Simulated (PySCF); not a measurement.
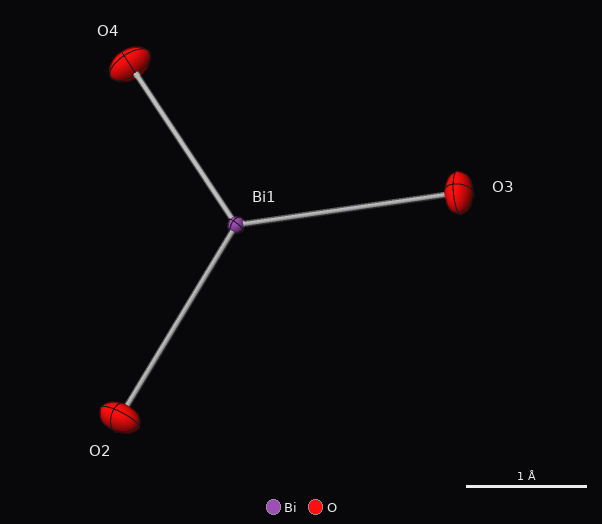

Displacement ellipsoids at the 50 % level, enlarged 2 times, from the internal vibrations of the free molecule (harmonic, no overall translation or rotation; no half-axis is drawn under 0.075 Å). State: charge −1, singlet. Vibrations computed with RKS-based PBE0, Bi def2-SVPD with ECP60, O def2-SVPD; scalar-relativistic core potentials; density fitting (PySCF 2.14.0). Temperature: 100 K.

List U_eq and the three principal root-mean-square amplitudes for each kind of atom.

```tsv
atom	U_eq (Å²)	rms amplitudes (Å)
Bi1	0.00008	0.007, 0.007, 0.012
O2, O3, O4	0.0026	0.039, 0.050, 0.063
```

The PySCF run behind this (4 atoms in its input) took 10 s on 4 threads (processor not recorded).
